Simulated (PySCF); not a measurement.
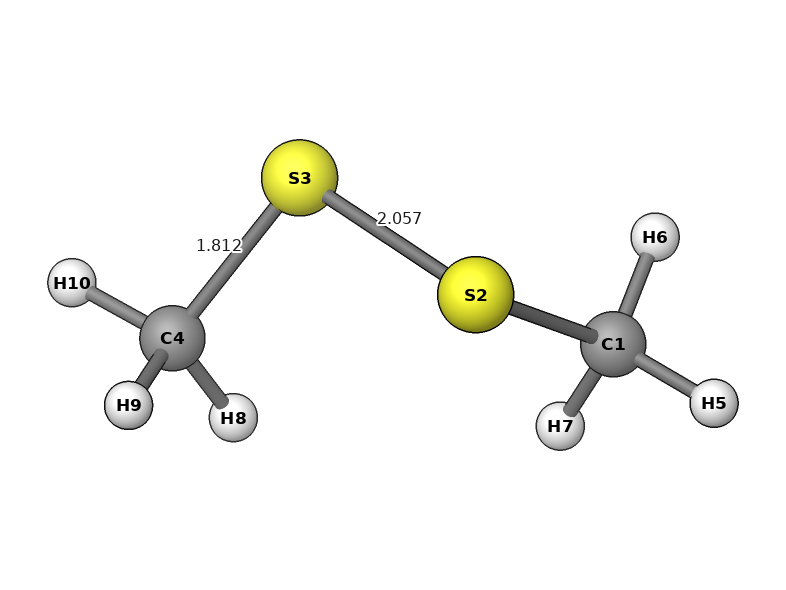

The numbers beside the sticks are distances in Å. Sticks don't show bond order. The computed structure is the end point of a PBE0-D3(BJ)/def2-SVP optimisation. No frequency run is at hand to confirm it as a minimum.

Question: Which of the marked bonds are single, double, triple or aromatic?

Answer: S2–S3 single; S3–C4 single.

Question: Give the structure as SMILES.

Answer: CSSC

The PBE0-D3(BJ)/def2-SVP geometry optimisation behind this (10 atoms in its input) needed 19 s on one thread of Arm Neoverse V2, with a peak memory of 0.38 GiB. The host was shared with other jobs, which can slow a run.
